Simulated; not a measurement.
**Si4NH13: nudged elastic band (part 2 of 2)**

Si4NH13; RKS B3LYP-D4/6-31G*. It belongs to a series of runs on one base structure; here: band between the two ends.

Geometry of the input (Å):
```
Si -0.0600  0.2460  -0.0762
H  -0.1047  0.1992  1.4160
Si 2.1818  0.3459  -0.7667
H  2.9306  -0.8522  -0.2933
H  2.2408  0.3697  -2.2544
H  2.8615  1.5636  -0.2453
Si -1.2253  2.1481  -0.8094
H  -2.6604  2.0723  -0.4203
H  -0.6423  3.3926  -0.2364
H  -1.1462  2.2296  -2.2938
Si -1.0756  -1.6855  -0.9600
H  -1.9427  -2.3497  0.0510
H  -1.9230  -1.3164  -2.1289
H  -0.0597  -2.6661  -1.4309
N  1.0892  -2.9175  1.7036
H  0.3956  -3.4965  1.2343
H  1.7071  -2.5477  0.9842
H  0.5930  -2.1261  2.1080
```

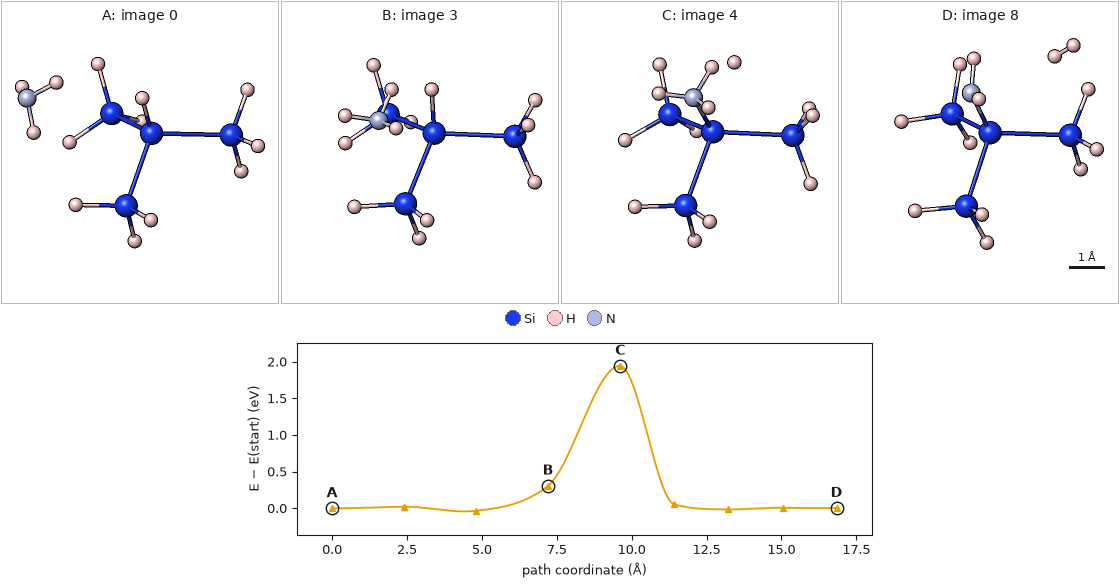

Images of the last band (counted from 0; ball-and-stick, seen at a tilt) above the energy along the path; the line is a cubic interpolation that uses the forces. The highest image is number 4, 1.944 eV above the start and 1.941 eV above the end (the climbing image); the end lies 0.003 eV above the start. A further maximum stands at image 1, 0.021 eV from the start, so the path isn't one elementary step. The path is 16.84 Å long. The band converged in 33 iterations.

```
Total energy: -33211.20410680 eV, -1220.4892395622 hartree
Atom 0 at     0.104083    -0.430551    -0.189748 Å, force     0.035379     0.032265    -0.023747 eV/Å
Atom 1 at    -1.390416    -0.511227     1.290404 Å, force    -0.010729    -0.031863     0.003369 eV/Å
Atom 2 at     2.208519    -0.332320    -1.314803 Å, force    -0.002193    -0.005440     0.006254 eV/Å
Atom 3 at     2.959634    -1.625551    -1.307913 Å, force     0.002558     0.000132     0.002010 eV/Å
Atom 4 at     1.991523     0.041228    -2.742736 Å, force     0.002254    -0.003029    -0.000994 eV/Å
Atom 5 at     3.122694     0.695340    -0.725964 Å, force    -0.004714    -0.001040     0.000063 eV/Å
Atom 6 at    -0.777327     1.723824    -0.119755 Å, force    -0.001571    -0.004604     0.010668 eV/Å
Atom 7 at    -2.248328     1.689979    -0.311058 Å, force     0.000652    -0.001143    -0.005483 eV/Å
Atom 8 at    -0.451023     2.300523     1.215521 Å, force     0.000170    -0.001971    -0.008771 eV/Å
Atom 9 at    -0.179564     2.631703    -1.146994 Å, force     0.000996     0.008445    -0.007224 eV/Å
Atom 10 at    -1.118505    -2.101421    -1.289682 Å, force    -0.007046     0.009221     0.000809 eV/Å
Atom 11 at    -2.007466    -2.873890    -0.386666 Å, force     0.008220    -0.011282     0.008492 eV/Å
Atom 12 at    -1.938134    -1.451463    -2.350575 Å, force    -0.007315    -0.000106     0.018155 eV/Å
Atom 13 at    -0.188671    -3.059107    -1.957670 Å, force    -0.001893     0.005223    -0.008933 eV/Å
Atom 14 at     0.786497    -0.975794     1.518266 Å, force    -0.001666    -0.023958     0.010708 eV/Å
Atom 15 at     1.166742    -1.922453     1.584573 Å, force     0.005315    -0.001915    -0.011036 eV/Å
Atom 16 at     1.433350    -0.321026     1.964460 Å, force    -0.005645    -0.009189     0.006187 eV/Å
Atom 17 at    -0.314010    -0.868498     1.851742 Å, force    -0.012771     0.040252    -0.000525 eV/Å
Dipole moment:     0.457132    -0.268549     0.424865 e Å
this run last wrote the band of iteration 33 to [file]
```

The last band as extended XYZ (Å, eV, eV/Å)
```
18
Properties=species:S:1:pos:R:3:forces:R:3 image=0 energy=-33213.14824
Si   -0.0600    0.2460   -0.0762   -0.0022  -0.0018   0.0037
H    -0.1047    0.1992    1.4160    0.0021  -0.0035  -0.0006
Si    2.1818    0.3459   -0.7667    0.0023   0.0071  -0.0024
H     2.9306   -0.8522   -0.2933   -0.0020   0.0031  -0.0012
H     2.2408    0.3697   -2.2544    0.0006  -0.0003   0.0061
H     2.8615    1.5636   -0.2453   -0.0018  -0.0068  -0.0033
Si   -1.2253    2.1481   -0.8094    0.0063  -0.0004  -0.0044
H    -2.6604    2.0723   -0.4203   -0.0015  -0.0024   0.0005
H    -0.6423    3.3926   -0.2364   -0.0009  -0.0006   0.0001
H    -1.1462    2.2296   -2.2938   -0.0009   0.0025  -0.0007
Si   -1.0756   -1.6855   -0.9600   -0.0036   0.0025  -0.0023
H    -1.9427   -2.3497    0.0510   -0.0003  -0.0002  -0.0016
H    -1.9230   -1.3164   -2.1289    0.0028  -0.0010   0.0046
H    -0.0597   -2.6661   -1.4309   -0.0009   0.0009   0.0012
N     1.0892   -2.9175    1.7036   -0.0062  -0.0055  -0.0021
H     0.3956   -3.4965    1.2343    0.0061   0.0024   0.0016
H     1.7071   -2.5477    0.9842   -0.0052   0.0034   0.0046
H     0.5930   -2.1261    2.1080    0.0053   0.0006  -0.0037
18
Properties=species:S:1:pos:R:3:forces:R:3 image=1 energy=-33213.12715
Si   -0.1663    0.1266   -0.1119    0.0019   0.0004  -0.0005
H    -0.2163    0.0410    1.3769    0.0016   0.0002  -0.0007
Si    2.0758    0.1617   -0.8177   -0.0035   0.0017  -0.0018
H     2.6644   -1.2055   -0.8442    0.0004  -0.0003  -0.0010
H     2.1590    0.7266   -2.1928   -0.0008   0.0003   0.0009
H     2.8983    1.0080    0.0903    0.0011   0.0006  -0.0010
Si   -1.2068    2.1219   -0.7869    0.0010  -0.0038   0.0009
H    -2.6051    2.1993   -0.2812   -0.0017  -0.0026  -0.0010
H    -0.4553    3.3054   -0.2843   -0.0029   0.0005   0.0013
H    -1.2400    2.1853   -2.2739    0.0012   0.0005  -0.0006
Si   -1.2966   -1.7147   -1.0399    0.0043   0.0051   0.0048
H    -2.5350   -2.0213   -0.2726   -0.0026   0.0037  -0.0025
H    -1.6749   -1.4137   -2.4478    0.0038  -0.0015  -0.0019
H    -0.4342   -2.9290   -1.0419   -0.0032  -0.0004   0.0043
N     1.3916   -2.7209    1.7781    0.0085   0.0022   0.0037
H     1.4255   -2.8948    0.7757   -0.0094   0.0017   0.0068
H     1.9473   -1.8849    1.9504   -0.0042  -0.0062  -0.0024
H     0.4283   -2.4819    2.0053    0.0043  -0.0020  -0.0093
18
Properties=species:S:1:pos:R:3:forces:R:3 image=2 energy=-33213.18271
Si   -0.2929   -0.0091   -0.2262   -0.0075  -0.0029  -0.0028
H    -0.5244   -0.1605    1.2403    0.0113  -0.0008   0.0062
Si    1.9799   -0.1671   -0.7881   -0.0099   0.0130   0.0028
H     2.3753   -1.5425   -1.1818    0.0021  -0.0007   0.0027
H     2.2043    0.6955   -1.9922   -0.0020   0.0086   0.0117
H     2.8808    0.3561    0.2738    0.0051   0.0015   0.0172
Si   -1.1616    2.1046   -0.7697   -0.0043  -0.0079  -0.0156
H    -2.6499    2.1252   -0.6873   -0.0057   0.0010  -0.0022
H    -0.6404    3.1210    0.1891    0.0034   0.0161  -0.0157
H    -0.7679    2.5240   -2.1426   -0.0112  -0.0085  -0.0197
Si   -1.4661   -1.7372   -1.3225    0.0097   0.0149   0.0153
H    -2.4058   -2.4213   -0.3890   -0.0131   0.0088  -0.0042
H    -2.2596   -1.2167   -2.4713    0.0004   0.0063   0.0032
H    -0.5249   -2.7632   -1.8523   -0.0020   0.0025   0.0071
N     1.5774   -1.9620    1.6565    0.0238  -0.0346   0.0411
H     2.1211   -2.8239    1.6622    0.0049   0.0006  -0.0270
H     2.0390   -1.3286    2.3081   -0.0057  -0.0029  -0.0115
H     0.6754   -2.1848    2.0743    0.0008  -0.0150  -0.0085
18
Properties=species:S:1:pos:R:3:forces:R:3 image=3 energy=-33212.83931
Si   -0.3164   -0.2289   -0.4101   -0.0767   0.0351  -0.0449
H    -0.7852   -0.5098    0.9818    0.1019  -0.0223  -0.0678
Si    1.9526   -0.3185   -1.0137   -0.0532   0.0034   0.0520
H     2.5549   -1.6767   -1.0247   -0.0780  -0.0155   0.0602
H     1.9714    0.1464   -2.4424   -0.0092   0.0077   0.0558
H     2.8392    0.6191   -0.2700   -0.0558  -0.0165   0.0813
Si   -1.0158    1.9979   -0.4266   -0.0442   0.0313  -0.0665
H    -2.4970    2.1201   -0.4869   -0.0510   0.0794  -0.0403
H    -0.5736    2.5124    0.9059   -0.0258   0.0488  -0.0727
H    -0.3898    2.8505   -1.4705   -0.0442   0.0327  -0.0745
Si   -1.3584   -1.9576   -1.6106   -0.0200   0.0233  -0.0403
H    -2.2375   -2.7287   -0.6856   -0.0431   0.0226  -0.0427
H    -2.1601   -1.5028   -2.7733   -0.0677  -0.0106  -0.0930
H    -0.3084   -2.8975   -2.0999   -0.0335   0.0262  -0.0341
N     1.4027   -1.4042    1.8272    0.1618  -0.0440   0.0449
H     1.7463   -2.3293    2.0692    0.1240  -0.0622   0.1145
H     1.9059   -0.7265    2.3954    0.0874  -0.0539   0.0948
H     0.4287   -1.3565    2.1162    0.1274  -0.0854   0.0731
18
Properties=species:S:1:pos:R:3:forces:R:3 image=4 energy=-33211.20377
Si    0.1041   -0.4306   -0.1897    0.0354   0.0323  -0.0237
H    -1.3904   -0.5112    1.2904   -0.0107  -0.0319   0.0034
Si    2.2085   -0.3323   -1.3148   -0.0022  -0.0054   0.0063
H     2.9596   -1.6256   -1.3079    0.0026   0.0001   0.0020
H     1.9915    0.0412   -2.7427    0.0023  -0.0030  -0.0010
H     3.1227    0.6953   -0.7260   -0.0047  -0.0010   0.0001
Si   -0.7773    1.7238   -0.1198   -0.0016  -0.0046   0.0107
H    -2.2483    1.6900   -0.3111    0.0007  -0.0011  -0.0055
H    -0.4510    2.3005    1.2155    0.0002  -0.0020  -0.0088
H    -0.1796    2.6317   -1.1470    0.0010   0.0084  -0.0072
Si   -1.1185   -2.1014   -1.2897   -0.0070   0.0092   0.0008
H    -2.0075   -2.8739   -0.3867    0.0082  -0.0113   0.0085
H    -1.9381   -1.4515   -2.3506   -0.0073  -0.0001   0.0182
H    -0.1887   -3.0591   -1.9577   -0.0019   0.0052  -0.0089
N     0.7865   -0.9758    1.5183   -0.0017  -0.0240   0.0107
H     1.1667   -1.9225    1.5846    0.0053  -0.0019  -0.0110
H     1.4333   -0.3210    1.9645   -0.0056  -0.0092   0.0062
H    -0.3140   -0.8685    1.8517   -0.0128   0.0403  -0.0005
18
Properties=species:S:1:pos:R:3:forces:R:3 image=5 energy=-33213.09632
Si    0.4469   -0.4787   -0.2614    0.0282  -0.0140   0.0091
H    -2.0411   -0.5729    2.1395   -0.0553  -0.0021   0.0682
Si    2.3554   -0.2553   -1.6146    0.0181   0.0097  -0.0248
H     3.0807   -1.5583   -1.6656    0.0154   0.0069  -0.0207
H     2.0352    0.1588   -3.0096    0.0080   0.0064  -0.0218
H     3.2853    0.7521   -1.0260    0.0125   0.0100  -0.0212
Si   -0.6191    1.6164   -0.0519    0.0119  -0.0066   0.0052
H    -2.1034    1.5116   -0.0861    0.0094  -0.0177   0.0086
H    -0.2245    2.2668    1.2304    0.0114  -0.0038  -0.0044
H    -0.1996    2.5100   -1.1686   -0.0016  -0.0102  -0.0045
Si   -1.0165   -2.0288   -1.2631    0.0124   0.0044  -0.0035
H    -2.0170   -2.5600   -0.2983    0.0042   0.0196   0.0083
H    -1.7435   -1.3653   -2.3822    0.0181   0.0034  -0.0012
H    -0.2626   -3.1823   -1.8328   -0.0011  -0.0103   0.0079
N     0.8635   -1.0441    1.3578   -0.0175   0.0045  -0.0418
H     1.2431   -1.9813    1.4449    0.0137  -0.0011  -0.0007
H     1.3976   -0.4073    1.9406    0.0051  -0.0100   0.0136
H    -1.3208   -0.7723    2.1286   -0.0930   0.0110   0.0237
18
Properties=species:S:1:pos:R:3:forces:R:3 image=6 energy=-33213.16475
Si    0.4560   -0.5197   -0.3672   -0.0037  -0.0166   0.0164
H    -1.8752   -0.3743    3.2121    0.0007  -0.0054   0.0020
Si    2.3846   -0.1914   -1.6889    0.0012   0.0028   0.0000
H     3.1583   -1.4600   -1.8239    0.0014  -0.0020  -0.0011
H     2.0275    0.2789   -3.0579   -0.0008   0.0015  -0.0019
H     3.2899    0.8234   -1.0746   -0.0012  -0.0015  -0.0010
Si   -0.6276    1.5483   -0.0920    0.0061  -0.0053   0.0021
H    -2.0481    1.3801    0.3173   -0.0025   0.0002   0.0020
H     0.0679    2.3579    0.9500    0.0000   0.0008  -0.0030
H    -0.5915    2.3115   -1.3707   -0.0013   0.0017  -0.0042
Si   -0.9768   -2.0170   -1.4729    0.0017   0.0024   0.0022
H    -2.2451   -2.2060   -0.7169   -0.0018   0.0022  -0.0003
H    -1.3045   -1.4898   -2.8271    0.0039  -0.0017  -0.0049
H    -0.3312   -3.3511   -1.6408   -0.0013  -0.0011   0.0039
N     0.7510   -1.1634    1.2479    0.0038   0.0449  -0.0292
H     1.1191   -2.1068    1.3203   -0.0013  -0.0002  -0.0025
H     1.2477   -0.5585    1.8949   -0.0025  -0.0233   0.0166
H    -1.3422   -0.6528    2.7719   -0.0022   0.0006   0.0028
18
Properties=species:S:1:pos:R:3:forces:R:3 image=7 energy=-33213.14131
Si    0.4302   -0.5693   -0.4025    0.0002  -0.0037   0.0045
H    -1.4624   -0.1147    3.5407    0.0027   0.0013   0.0011
Si    2.4038   -0.1340   -1.6012    0.0006   0.0002   0.0008
H     3.0886   -1.3974   -1.9913   -0.0004   0.0004   0.0004
H     2.0920    0.6372   -2.8372    0.0006   0.0008   0.0009
H     3.3532    0.6736   -0.7816   -0.0003  -0.0006   0.0011
Si   -0.7635    1.4561   -0.1685    0.0006   0.0008  -0.0013
H    -2.1179    1.2332    0.4143    0.0001  -0.0001   0.0005
H    -0.0369    2.4065    0.7235   -0.0008  -0.0003  -0.0024
H    -0.9375    2.1134   -1.4958   -0.0014  -0.0017   0.0003
Si   -0.9069   -2.0775   -1.6092    0.0002  -0.0008  -0.0008
H    -2.0203   -2.5794   -0.7522    0.0007  -0.0005  -0.0013
H    -1.5052   -1.3972   -2.7916   -0.0001   0.0003  -0.0004
H    -0.1231   -3.2513   -2.0835    0.0001   0.0010  -0.0010
N     0.8944   -1.3848    1.0835   -0.0043   0.0083  -0.0094
H     0.1755   -1.8488    1.6277    0.0000  -0.0010   0.0028
H     1.5562   -0.9282    1.7018   -0.0002  -0.0046   0.0030
H    -0.9607   -0.2281    3.0045    0.0017   0.0005   0.0011
18
Properties=species:S:1:pos:R:3:forces:R:3 image=8 energy=-33213.14506
Si    0.2971   -0.6478   -0.4284    0.0082   0.0063  -0.0117
H    -0.4688    0.4906    3.7744   -0.0004  -0.0025  -0.0047
Si    2.3557   -0.0861   -1.4127   -0.0015  -0.0002  -0.0031
H     3.0697   -1.2933   -1.9127    0.0003   0.0012   0.0008
H     2.1408    0.8448   -2.5559    0.0009  -0.0013   0.0015
H     3.2371    0.5960   -0.4209   -0.0019  -0.0003  -0.0006
Si   -0.9704    1.3294   -0.1775   -0.0017   0.0031   0.0031
H    -2.2829    1.0529    0.4755    0.0001   0.0008  -0.0006
H    -0.2520    2.3365    0.6560   -0.0009  -0.0013  -0.0011
H    -1.2398    1.9437   -1.5095    0.0013  -0.0016   0.0013
Si   -0.8777   -2.1099   -1.8438   -0.0040  -0.0063  -0.0022
H    -2.0666   -2.6763   -1.1421    0.0054   0.0034  -0.0025
H    -1.3592   -1.3801   -3.0504    0.0015  -0.0020   0.0045
H    -0.0190   -3.2432   -2.2869   -0.0041   0.0049   0.0022
N     0.6664   -1.5425    1.0378   -0.0081  -0.0033   0.0189
H    -0.0930   -1.9952    1.5353    0.0082  -0.0004  -0.0023
H     1.3239   -1.1441    1.6994   -0.0019  -0.0023  -0.0070
H    -0.3019    0.1340    3.1439   -0.0013   0.0017   0.0036
```

Key numbers

| quantity | value |
| --- | --- |
| outcome | converged |
| highest image above the start | 1.944 eV |
| highest image above the end | 1.941 eV |
| wall time | 11 min (CPU time 40 min) |
| peak memory | 0.34 GiB |

Notes

Whether the highest image is a saddle point, and of what order, was not checked.

Hardware: 4 threads of Arm Neoverse V2. The host was shared with other jobs. The program was a development build.
